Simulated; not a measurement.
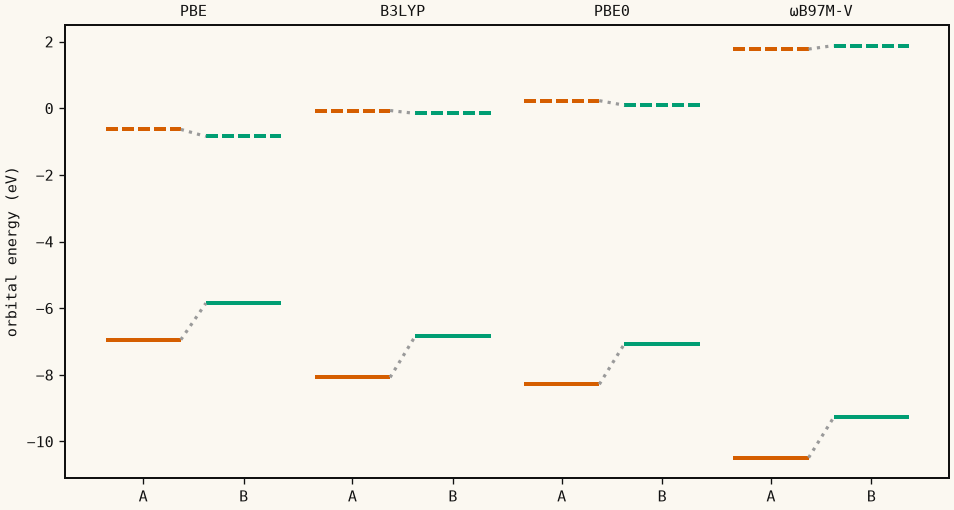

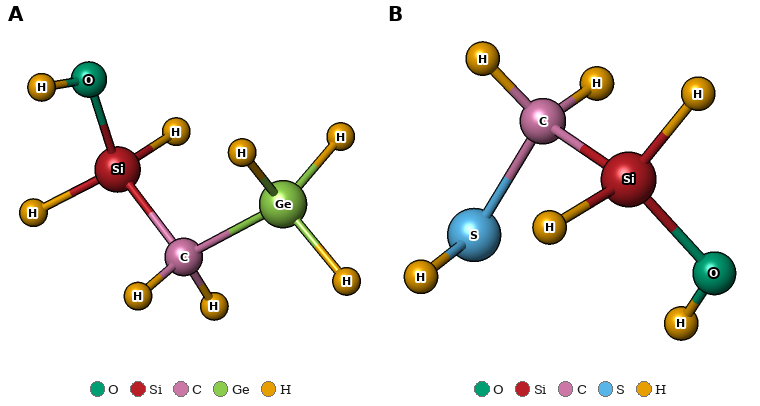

One change: A, CH₈GeOSi (SMILES O[SiH2][CH2][GeH3]), becomes B, CH₆OSSi (SMILES O[SiH2]CS). GeH₃ on C is replaced by SH. HOMO (solid) and LUMO (dashed) computed in def2-TZVPP at PBE0-D4/def2-TZVP geometries, both minima by their frequencies, gas phase. Empty levels above zero depend strongly on the basis.

> What does the change do to HOMO and LUMO?

PBE: the HOMO rises by 1.10 eV, the LUMO falls by 0.21 eV, and the separation goes from 6.31 to 5.00 eV. B3LYP: the HOMO rises by 1.24 eV, the LUMO falls by 0.09 eV, and the separation goes from 8.01 to 6.69 eV. PBE0: the HOMO rises by 1.22 eV, the LUMO falls by 0.14 eV, and the separation goes from 8.51 to 7.16 eV. ωB97M-V: the HOMO rises by 1.21 eV, the LUMO rises by 0.10 eV, and the separation goes from 12.27 to 11.16 eV.

> Do the functionals agree on the effect?

Not on every direction; the HOMO shift lies between 1.10 and 1.24 eV and the LUMO shift between −0.21 and 0.10 eV, while the separations themselves differ by up to 6.2 eV between functionals.

Known limits of this run: one conformer of each flexible molecule.
